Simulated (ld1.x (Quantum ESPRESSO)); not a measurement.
# Pseudopotential generation for strontium: TM, PBE

Do these settings give a usable potential? It is generated, then checked for transferability, scattering, ghosts and hardness.

Method: ld1.x (Quantum ESPRESSO) 7.5, PBE, scalar-relativistic.

## (1) Settings

The settings as typed:

| Property | Result |
| --- | --- |
| element | strontium (Sr, Z = 38) |
| type | norm-conserving Troullier–Martins (Kleinman–Bylander form) |
| frozen core | [Kr] |
| valence charge | 2 |
| reference configuration | 4d0 5s1.75 5p0.25 |
| partial waves | 5s (bound): rc 2.55 bohr; 5p (bound): rc 3.50 bohr; 4d (bound, empty): rc 2.40 bohr |
| local potential | all-electron potential smoothed inside 2.65 bohr (lloc = -1) |
| core correction | Bessel-smoothed model core inside 1.50 bohr |

An earlier all-electron run gives the scale for the radii.

All-electron outer shells of the reference configuration (PBE, scalar-relativistic, ld1.x):

| shell | level (eV) | outermost node (bohr) | outermost maximum (bohr) |
| --- | --- | --- | --- |
| 4s | -41.24 | 0.59 | 1.19 |
| 4p | -23.16 | 0.61 | 1.33 |
| 5s | -3.70 | 1.65 | 3.67 |
| 4d | -1.51 | 0.65 | 2.09 |
| 5p | -1.43 | 1.96 | 4.83 |

## (2) Generating the potential

Input file Sr.in:

```
 &input
   title='Sr', zed=38., rel=1, dft='PBE', iswitch=3,
   config='[Kr] 4d0 5s1.75 5p0.25',
   nld=3, rlderiv=3.80, eminld=-2.0, emaxld=5.0, deld=0.02
 /
 &inputp
   pseudotype=2, tm=.true., lloc=-1, rcloc=2.65,
   nlcc=.true., new_core_ps=.true., rcore=1.50,
   file_pseudopw='Sr.UPF', file_wfcaegen='ae.wfc', file_wfcncgen='nc.wfc', file_beta='beta', file_chi='chi'
 /
3
5S  1  0   1.75   0.00  2.55  2.55  0.0
5P  2  1   0.25   0.00  3.50  3.50  0.0
4D  3  2   0.00   0.00  2.40  2.40  0.0
 &test
   configts(1)='4d0 5s1.75 5p0.25'
 /
```

On the command line:

```bash
$ ld1.x < Sr.in > Sr.out
```

The output, Sr.out (without the banner and most projector matrices):

```text
     Program LD1 v.7.5
     --------------------------- All-electron run ----------------------------

     Sr
     scalar relativistic calculation

     atomic number is 38.00
     dft =PBE   lsd =0 sic =0 latt =0  beta=0.20 tr2=1.0E-14
     Exchange-correlation= PBE
                           (   1   4   3   4   0   0   0)
     mesh =1221 r(mesh) = 100.72700 a.u. xmin = -7.00 dx = 0.01250
     1 Ry =  13.60569312 eV, c = 137.03599908

     n l     nl                  e(Ry)          e(Ha)          e(eV)
     1 0     1S 1( 2.00)     -1171.4043      -585.7021    -15937.7672
     2 0     2S 1( 2.00)      -158.6378       -79.3189     -2158.3776
     2 1     2P 1( 6.00)      -140.9587       -70.4794     -1917.8409
     3 0     3S 1( 2.00)       -24.5580       -12.2790      -334.1288
     3 1     3P 1( 6.00)       -18.8526        -9.4263      -256.5027
     4 0     4S 1( 2.00)        -3.0313        -1.5156       -41.2423
     4 1     4P 1( 6.00)        -1.7021        -0.8510       -23.1577
     3 2     3D 1(10.00)        -9.4346        -4.7173      -128.3643
     4 2     4D 1( 0.00)        -0.1112        -0.0556        -1.5127
     5 0     5S 1( 1.75)        -0.2721        -0.1360        -3.7020
     5 1     5P 1( 0.25)        -0.1052        -0.0526        -1.4318

     final scf error:  5.9E-15 reached in  33 iterations

     Etot =   -6358.948807 Ry,   -3179.474403 Ha,  -86517.906046 eV

     Ekin =    6521.014355 Ry,    3260.507178 Ha,   88722.920165 eV
     Encl =  -15313.333220 Ry,   -7656.666610 Ha, -208348.512481 eV
     Eh   =    2643.193680 Ry,    1321.596840 Ha,   35962.482070 eV
     Exc  =    -209.823621 Ry,    -104.911811 Ha,   -2854.795800 eV

     normalization and overlap integrals

     s(1S/1S) =  1.000000  <r> =   0.0392  <r2> =    0.0021  r(max) =   0.0257
     s(2S/2S) =  1.000000  <r> =   0.1725  <r2> =    0.0351  r(max) =   0.1459
     s(2P/2P) =  1.000000  <r> =   0.1504  <r2> =    0.0277  r(max) =   0.1165
     s(3S/3S) =  1.000000  <r> =   0.4920  <r2> =    0.2779  r(max) =   0.4382
     s(3P/3P) =  1.000000  <r> =   0.4985  <r2> =    0.2901  r(max) =   0.4328
     s(4S/4S) =  1.000000  <r> =   1.3568  <r2> =    2.0927  r(max) =   1.1911
     s(4P/4P) =  1.000000  <r> =   1.5663  <r2> =    2.8292  r(max) =   1.3330
     s(3D/3D) =  1.000000  <r> =   0.4983  <r2> =    0.3028  r(max) =   0.3772
     s(4D/4D) =  1.000000  <r> =   3.4478  <r2> =   15.4428  r(max) =   2.0905
     s(5S/5S) =  1.000000  <r> =   4.3099  <r2> =   21.1696  r(max) =   3.6690
     s(5P/5P) =  1.000000  <r> =   5.8773  <r2> =   39.8430  r(max) =   4.8303

     ------------------------ End of All-electron run ------------------------

     --------------------- Generating NC pseudopotential ---------------------

      Generating local potential from pseudized AE potential:
      Matching radius rcloc =   2.6500

      Local pseudo, rcloc= 2.618 Estimated cut-off energy=     3.61 Ry

      Computing core charge for nlcc:

       r > 1.51 : true rho core
      Core charge pseudized with two Bessel functions
      Integrated core pseudo-charge :  11.16

      Wfc   5S  rcut= 2.553  Using Troullier-Martins method

      Wfc   5P  rcut= 3.534  Using Troullier-Martins method

      Wfc   4D  rcut= 2.429  Using Troullier-Martins method

     ------------------- End of pseudopotential generation -------------------

     [... the all-electron block is printed once more ...]


     Computing logarithmic derivative in   3.78552
     Computing logarithmic derivative in   3.78552
     Computing the partial wave expansion
     R is outside the sphere for l=    0 j= 0.00
     R is outside the sphere for l=    1 j= 0.00
     R is outside the sphere for l=    2 j= 0.00

     ---------------------- Testing the pseudopotential ----------------------

     Sr
     scalar relativistic calculation

     atomic number is 38.00   valence charge is  2.00
     dft =PBE   lsd =0 sic =0 latt =0  beta=0.20 tr2=1.0E-14
     mesh =1221 r(mesh) = 100.72700 xmin = -7.00 dx = 0.01250

     n l     nl             e AE (Ry)        e PS (Ry)    De AE-PS (Ry)
     3 2     4D   1( 0.00)       -0.11118       -0.11118       -0.00000
     1 0     5S   1( 1.75)       -0.27209       -0.27209       -0.00000
     2 1     5P   1( 0.25)       -0.10524       -0.10523       -0.00000

     eps = 4.2E-17  iter =  4

     Etot =   -6358.948807 Ry,   -3179.474403 Ha,  -86517.906046 eV
     Etotps =   -14.571915 Ry,      -7.285957 Ha,    -198.260998 eV

     Ekin =       0.352702 Ry,       0.176351 Ha,       4.798752 eV
     Encl =      -2.106000 Ry,      -1.053000 Ha,     -28.653595 eV
     Ehrt =       0.802468 Ry,       0.401234 Ha,      10.918130 eV
     Ecxc =     -13.999684 Ry,      -6.999842 Ha,    -190.475406 eV
     (Ecc =     -13.366931 Ry,      -6.683465 Ha,    -181.866358 eV)
     Epseu=       0.378600 Ry,       0.189300 Ha,       5.151121 eV

     ---------------------- End of pseudopotential test ----------------------
```

It took 1.7 s on 1 thread of Neoverse-V1, shared host. (Generation and the later configuration tests together.)

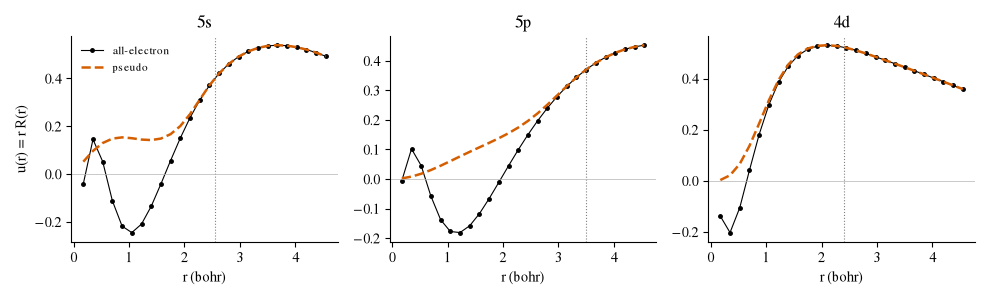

All-electron and pseudo partial waves (5s, 5p, 4d), with the matching radii dotted. The curves join 26 sampled radii, too few to resolve the innermost nodes.

## (3) Configuration tests

Input file Sr.test.in:

```
 &input
   title='Sr', zed=38., rel=1, dft='PBE', iswitch=2,
   config='[Kr] 4d0 5s1.75 5p0.25'
 /
 &test
   file_pseudo='Sr.UPF', nconf=8,
   configts(1)='4d0 5s1.75 5p0.25',
   configts(2)='4d0 5s2 5p0',
   configts(3)='4d0 5s1 5p0',
   configts(4)='4d0 5s1.5 5p0',
   configts(5)='4d0.5 5s1.5 5p0',
   configts(6)='4d0 5s0 5p2',
   configts(7)='4d1 5s1 5p0',
   configts(8)='4d1 5s0 5p0'
 /
```

On the command line:

```bash
$ ld1.x < Sr.test.in > Sr.test.out
```

Sr.test.out, the pseudopotential blocks:

```text
     ---------------------- Testing the pseudopotential ----------------------

     Sr
     scalar relativistic calculation

     atomic number is 38.00   valence charge is  2.00
     dft =PBE   lsd =0 sic =0 latt =0  beta=0.20 tr2=1.0E-14
     mesh =1221 r(mesh) = 100.72700 xmin = -7.00 dx = 0.01250

     n l     nl             e AE (Ry)        e PS (Ry)    De AE-PS (Ry)
     3 2     4D   1( 0.00)       -0.11118       -0.11118       -0.00000
     1 0     5S   1( 1.75)       -0.27209       -0.27209       -0.00000
     2 1     5P   1( 0.25)       -0.10524       -0.10523       -0.00000

     eps = 7.9E-18  iter =  4

     Etot =   -6358.948806 Ry,   -3179.474403 Ha,  -86517.906046 eV
     Etotps =   -14.571915 Ry,      -7.285957 Ha,    -198.260999 eV

     Ekin =       0.352702 Ry,       0.176351 Ha,       4.798752 eV
     Encl =      -2.106000 Ry,      -1.053000 Ha,     -28.653595 eV
     Ehrt =       0.802468 Ry,       0.401234 Ha,      10.918130 eV
     Ecxc =     -13.999684 Ry,      -6.999842 Ha,    -190.475407 eV
     (Ecc =     -13.366931 Ry,      -6.683465 Ha,    -181.866358 eV)
     Epseu=       0.378600 Ry,       0.189300 Ha,       5.151121 eV

     ---------------------- End of pseudopotential test ----------------------

     ---------------------- Testing the pseudopotential ----------------------

     Sr
     scalar relativistic calculation

     atomic number is 38.00   valence charge is  2.00
     dft =PBE   lsd =0 sic =0 latt =0  beta=0.20 tr2=1.0E-14
     mesh =1221 r(mesh) = 100.72700 xmin = -7.00 dx = 0.01250

     n l     nl             e AE (Ry)        e PS (Ry)    De AE-PS (Ry)
     3 2     4D   1( 0.00)       -0.09418       -0.09153       -0.00265
     1 0     5S   1( 2.00)       -0.25916       -0.25812       -0.00104
     2 1     5P   1( 0.00)       -0.09440       -0.09434       -0.00006

     eps = 6.5E-15  iter =  9

     Etot =   -6358.990249 Ry,   -3179.495124 Ha,  -86518.469900 eV
     Etotps =   -14.613246 Ry,      -7.306623 Ha,    -198.823341 eV
     dEtot_ae =      -0.041442 Ry
     dEtot_ps =      -0.041331 Ry,   Delta E=      -0.000111 Ry

     Ekin =       0.360286 Ry,       0.180143 Ha,       4.901941 eV
     Encl =      -2.187200 Ry,      -1.093600 Ha,     -29.758370 eV
     Ehrt =       0.832572 Ry,       0.416286 Ha,      11.327717 eV
     Ecxc =     -14.039726 Ry,      -7.019863 Ha,    -191.020198 eV
     (Ecc =     -13.366931 Ry,      -6.683465 Ha,    -181.866358 eV)
     Epseu=       0.420822 Ry,       0.210411 Ha,       5.725569 eV

     ---------------------- End of pseudopotential test ----------------------

     ---------------------- Testing the pseudopotential ----------------------

     Sr
     scalar relativistic calculation

     atomic number is 38.00   valence charge is  2.00
     dft =PBE   lsd =0 sic =0 latt =0  beta=0.20 tr2=1.0E-14
     mesh =1221 r(mesh) = 100.72700 xmin = -7.00 dx = 0.01250

     n l     nl             e AE (Ry)        e PS (Ry)    De AE-PS (Ry)
     3 2     4D   1( 0.00)       -0.49904       -0.50798        0.00895  !
     1 0     5S   1( 1.00)       -0.61357       -0.61673        0.00316
     2 1     5P   1( 0.00)       -0.39857       -0.40316        0.00459

     eps = 1.7E-15  iter =  7

     Etot =   -6358.557701 Ry,   -3179.278851 Ha,  -86512.584789 eV
     Etotps =   -14.179355 Ry,      -7.089677 Ha,    -192.919952 eV
     dEtot_ae =       0.391105 Ry
     dEtot_ps =       0.392560 Ry,   Delta E=      -0.001454 Ry

     Ekin =       0.212091 Ry,       0.106045 Ha,       2.885641 eV
     Encl =      -1.157802 Ry,      -0.578901 Ha,     -15.752696 eV
     Ehrt =       0.229100 Ry,       0.114550 Ha,       3.117071 eV
     Ecxc =     -13.694473 Ry,      -6.847237 Ha,    -186.322801 eV
     (Ecc =     -13.366931 Ry,      -6.683465 Ha,    -181.866358 eV)
     Epseu=       0.231729 Ry,       0.115864 Ha,       3.152833 eV

     ---------------------- End of pseudopotential test ----------------------

     ---------------------- Testing the pseudopotential ----------------------

     Sr
     scalar relativistic calculation

     atomic number is 38.00   valence charge is  2.00
     dft =PBE   lsd =0 sic =0 latt =0  beta=0.20 tr2=1.0E-14
     mesh =1221 r(mesh) = 100.72700 xmin = -7.00 dx = 0.01250

     n l     nl             e AE (Ry)        e PS (Ry)    De AE-PS (Ry)
     3 2     4D   1( 0.00)       -0.28596       -0.28927        0.00331
     1 0     5S   1( 1.50)       -0.43071       -0.43214        0.00144
     2 1     5P   1( 0.00)       -0.24050       -0.24145        0.00095

     eps = 8.5E-15  iter =  7

     Etot =   -6358.818329 Ry,   -3179.409165 Ha,  -86516.130813 eV
     Etotps =   -14.441192 Ry,      -7.220596 Ha,    -196.482429 eV
     dEtot_ae =       0.130477 Ry
     dEtot_ps =       0.130722 Ry,   Delta E=      -0.000245 Ry

     Ekin =       0.290375 Ry,       0.145188 Ha,       3.950755 eV
     Encl =      -1.687140 Ry,      -0.843570 Ha,     -22.954713 eV
     Ehrt =       0.493061 Ry,       0.246531 Ha,       6.708442 eV
     Ecxc =     -13.864603 Ry,      -6.932301 Ha,    -188.637530 eV
     (Ecc =     -13.366931 Ry,      -6.683465 Ha,    -181.866358 eV)
     Epseu=       0.327114 Ry,       0.163557 Ha,       4.450616 eV

     ---------------------- End of pseudopotential test ----------------------

     ---------------------- Testing the pseudopotential ----------------------

     Sr
     scalar relativistic calculation

     atomic number is 38.00   valence charge is  2.00
     dft =PBE   lsd =0 sic =0 latt =0  beta=0.20 tr2=1.0E-14
     mesh =1221 r(mesh) = 100.72700 xmin = -7.00 dx = 0.01250

     n l     nl             e AE (Ry)        e PS (Ry)    De AE-PS (Ry)
     3 2     4D   1( 0.50)       -0.07617       -0.07010       -0.00607  !
     1 0     5S   1( 1.50)       -0.24765       -0.24559       -0.00205
     2 1     5P   1( 0.00)       -0.09002       -0.09180        0.00178

     eps = 7.7E-15  iter = 16

     Etot =   -6358.906033 Ry,   -3179.453017 Ha,  -86517.324087 eV
     Etotps =   -14.527338 Ry,      -7.263669 Ha,    -197.654507 eV
     dEtot_ae =       0.042773 Ry
     dEtot_ps =       0.044576 Ry,   Delta E=      -0.001803 Ry

     Ekin =       0.868740 Ry,       0.434370 Ha,      11.819808 eV
     Encl =      -2.367159 Ry,      -1.183579 Ha,     -32.206838 eV
     Ehrt =       0.845380 Ry,       0.422690 Ha,      11.501977 eV
     Ecxc =     -14.140991 Ry,      -7.070495 Ha,    -192.397981 eV
     (Ecc =     -13.366931 Ry,      -6.683465 Ha,    -181.866358 eV)
     Epseu=       0.266692 Ry,       0.133346 Ha,       3.628528 eV

     ---------------------- End of pseudopotential test ----------------------

     ---------------------- Testing the pseudopotential ----------------------

     Sr
     scalar relativistic calculation

     atomic number is 38.00   valence charge is  2.00
     dft =PBE   lsd =0 sic =0 latt =0  beta=0.20 tr2=1.0E-14
     mesh =1221 r(mesh) = 100.72700 xmin = -7.00 dx = 0.01250

     n l     nl             e AE (Ry)        e PS (Ry)    De AE-PS (Ry)
     3 2     4D   1( 0.00)       -0.21958       -0.22115        0.00156
     1 0     5S   1( 0.00)       -0.34784       -0.34561       -0.00223
     2 1     5P   1( 2.00)       -0.16686       -0.16528       -0.00159

     eps = 6.6E-15  iter =  9

     Etot =   -6358.644305 Ry,   -3179.322153 Ha,  -86513.763095 eV
     Etotps =   -14.266558 Ry,      -7.133279 Ha,    -194.106410 eV
     dEtot_ae =       0.304501 Ry
     dEtot_ps =       0.305357 Ry,   Delta E=      -0.000855 Ry

     Ekin =       0.402392 Ry,       0.201196 Ha,       5.474821 eV
     Encl =      -1.727692 Ry,      -0.863846 Ha,     -23.506444 eV
     Ehrt =       0.663876 Ry,       0.331938 Ha,       9.032490 eV
     Ecxc =     -13.854728 Ry,      -6.927364 Ha,    -188.503172 eV
     (Ecc =     -13.366931 Ry,      -6.683465 Ha,    -181.866358 eV)
     Epseu=       0.249594 Ry,       0.124797 Ha,       3.395895 eV

     ---------------------- End of pseudopotential test ----------------------

     ---------------------- Testing the pseudopotential ----------------------

     Sr
     scalar relativistic calculation

     atomic number is 38.00   valence charge is  2.00
     dft =PBE   lsd =0 sic =0 latt =0  beta=0.20 tr2=1.0E-14
     mesh =1221 r(mesh) = 100.72700 xmin = -7.00 dx = 0.01250

     n l     nl             e AE (Ry)        e PS (Ry)    De AE-PS (Ry)
     3 2     4D   1( 1.00)       -0.06696       -0.06352       -0.00344
     1 0     5S   1( 1.00)       -0.24182       -0.24149       -0.00033
     2 1     5P   1( 0.00)       -0.08957       -0.09380        0.00423

     eps = 6.8E-15  iter = 31

     Etot =   -6358.819402 Ry,   -3179.409701 Ha,  -86516.145411 eV
     Etotps =   -14.438822 Ry,      -7.219411 Ha,    -196.450182 eV
     dEtot_ae =       0.129404 Ry
     dEtot_ps =       0.133093 Ry,   Delta E=      -0.003688 Ry

     Ekin =       1.260742 Ry,       0.630371 Ha,      17.153265 eV
     Encl =      -2.451160 Ry,      -1.225580 Ha,     -33.349733 eV
     Ehrt =       0.845063 Ry,       0.422531 Ha,      11.497666 eV
     Ecxc =     -14.189283 Ry,      -7.094642 Ha,    -193.055031 eV
     (Ecc =     -13.366931 Ry,      -6.683465 Ha,    -181.866358 eV)
     Epseu=       0.095817 Ry,       0.047908 Ha,       1.303651 eV

     ---------------------- End of pseudopotential test ----------------------

     ---------------------- Testing the pseudopotential ----------------------

     Sr
     scalar relativistic calculation

     atomic number is 38.00   valence charge is  2.00
     dft =PBE   lsd =0 sic =0 latt =0  beta=0.20 tr2=1.0E-14
     mesh =1221 r(mesh) = 100.72700 xmin = -7.00 dx = 0.01250

     n l     nl             e AE (Ry)        e PS (Ry)    De AE-PS (Ry)
     3 2     4D   1( 1.00)       -0.40920       -0.40330       -0.00590  !
     1 0     5S   1( 0.00)       -0.55275       -0.55265       -0.00010
     2 1     5P   1( 0.00)       -0.35334       -0.35589        0.00255

     eps = 4.3E-15  iter =  8

     Etot =   -6358.428050 Ry,   -3179.214025 Ha,  -86510.820795 eV
     Etotps =   -14.047748 Ry,      -7.023874 Ha,    -191.129346 eV
     dEtot_ae =       0.520756 Ry
     dEtot_ps =       0.524167 Ry,   Delta E=      -0.003410 Ry

     Ekin =       1.536438 Ry,       0.768219 Ha,      20.904303 eV
     Encl =      -1.646639 Ry,      -0.823319 Ha,     -22.403662 eV
     Ehrt =       0.297289 Ry,       0.148645 Ha,       4.044823 eV
     Ecxc =     -13.975324 Ry,      -6.987662 Ha,    -190.143975 eV
     (Ecc =     -13.366931 Ry,      -6.683465 Ha,    -181.866358 eV)
     Epseu=      -0.259512 Ry,      -0.129756 Ha,      -3.530835 eV

     ---------------------- End of pseudopotential test ----------------------
```

Excitation and ionisation energies from 4d0 5s1.75 5p0.25, with the error of the potential.

| valence configuration | charge | ΔE all-electron (eV) | error AE − PS (meV) |
| --- | --- | --- | --- |
| 4d0 5s2 5p0 | 0 | -0.564 | -1.5 |
| 4d0 5s1 5p0 | +1 | 5.321 | -20 |
| 4d0 5s1.5 5p0 | +0.5 | 1.775 | -3.3 |
| 4d0.5 5s1.5 5p0 | 0 | 0.582 | -25 |
| 4d0 5s0 5p2 | 0 | 4.143 | -12 |
| 4d1 5s1 5p0 | 0 | 1.761 | -50 |
| 4d1 5s0 5p0 | +1 | 7.085 | -46 |

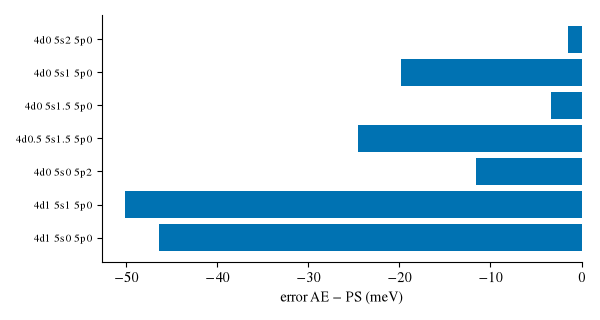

Error of the potential in each test configuration.

## (4) Does it scatter like the atom?

Taken from the files of the generation run. The phase is arctan(r·u′/u) with u = r·R, unwrapped, with energies in Ry. A pole is an energy at which the radial function vanishes at the test radius. The pseudo phase is shifted by a multiple of π to meet the all-electron one at the reference energy. Levels narrower than the energy grid can be missing from the poles. The last column is the largest difference on the grid between −1 and +1 Ry.

| channel | radius (bohr) | reference (Ry) | poles AE | poles PS | window around the reference with phases within 0.05 rad (Ry) | largest difference near zero (rad) |
| --- | --- | --- | --- | --- | --- | --- |
| s | 3.79 | -0.27 | 0.79 | -0.62, 0.91, 4.76 | -0.5 to 1.6 | 3.088 |
| p | 3.79 | -0.11 | -1.68, 1.49 | 0.37, 2.04 | -1.5 to 0.1 | 2.898 |
| d | 3.79 | -0.11 | 0.19, 2.91 | 0.20, 3.00 | below 1.2 | 0.010 |

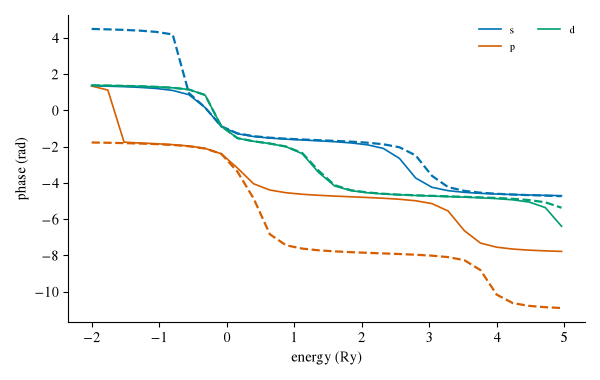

All-electron (solid) and pseudo (dashed) phases against energy.

## (5) Cutoff and ghost test in a Bessel basis

A separate test, outside the generator: the pseudo-atom's Hamiltonian at the reference potential is diagonalised in spherical Bessel functions j_l(qr) that vanish at 20 bohr, with q² up to the cutoff.

All-electron valence levels (Ry): 5s -0.2721, 5p -0.1052, 4d -0.1112. The lowest levels of each channel (Ry) by cutoff; the last column sums, over occupied levels, occupation times the distance from the level at 400 Ry. A positive value at high cutoff is not a bound level.

| cutoff (Ry) | s #1 | s #2 | p #1 | d #1 | f #1 | Σ f·Δε (mRy) |
| --- | --- | --- | --- | --- | --- | --- |
| 8 | -0.4811 | -0.2573 | -0.1050 | -0.0631 | 0.0812 | 25.9 |
| 10 | -0.5900 | -0.2690 | -0.1051 | -0.0796 | 0.0812 | 5.4 |
| 12 | -0.6280 | -0.2712 | -0.1051 | -0.0930 | 0.0812 | 1.6 |
| 15 | -0.6354 | -0.2713 | -0.1052 | -0.1022 | 0.0812 | 1.3 |
| 18 | -0.6359 | -0.2715 | -0.1052 | -0.1089 | 0.0812 | 1.0 |
| 21 | -0.6360 | -0.2717 | -0.1052 | -0.1105 | 0.0812 | 0.7 |
| 25 | -0.6360 | -0.2717 | -0.1052 | -0.1110 | 0.0812 | 0.7 |
| 400 | -0.6378 | -0.2721 | -0.1052 | -0.1112 | 0.0812 | 0.0 |

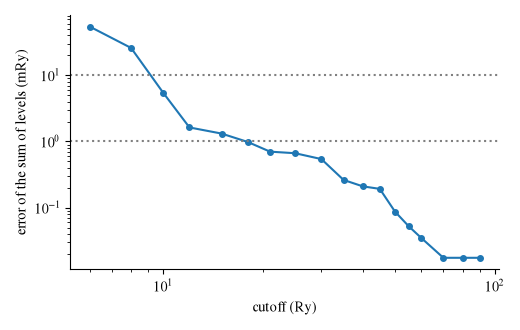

Occupation-weighted error of the valence levels against the cutoff; the dotted lines mark 10 and 1 mRy.

The sum stays within 10 mRy from 10 Ry and within 1 mRy from 18 Ry. The sum leaves out empty levels, which can need more. Ghost test: ghost state, bound below the all-electron valence or empty levels of the same l: s at -8.7 eV.

## (6) Summary of results

| quantity | value |
| --- | --- |
| cutoffs for 10 and 1 mRy, occupied levels | 10 Ry and 18 Ry |
| bound ghosts | s at -8.68 eV |
| largest test error (AE − PS) | -50 meV, for 4d1 5s1 5p0 |
| largest phase difference near zero energy, channels read | 3.088 rad |

In words: A bound ghost (s) makes it unfit for use: electrons can fall into a state that the atom doesn't have. The worst unpolarised test, 4d1 5s1 5p0, is off by 50 meV on 1.8 eV; by total energies transferability rates as fair. It counts as soft on the atom at that tolerance, with 10 Ry needed at the looser tolerance. The slowest occupied level is 5s: taken alone it needs 12 Ry to come within 1 mRy, against 6 Ry or less for 5p. That counts occupied waves only; other projectors can need more. Near zero energy the largest phase difference among the channels read is 3.09 rad, in the s channel. A step near π is an extra or missing state, not a misfit of shape. The pseudo curves have poles with no partner nearby in the atom's: s at -0.62 Ry, p at 0.37 Ry. At positive energy that is a spurious or a displaced resonance. All of this concerns the isolated atom, not yet a solid.
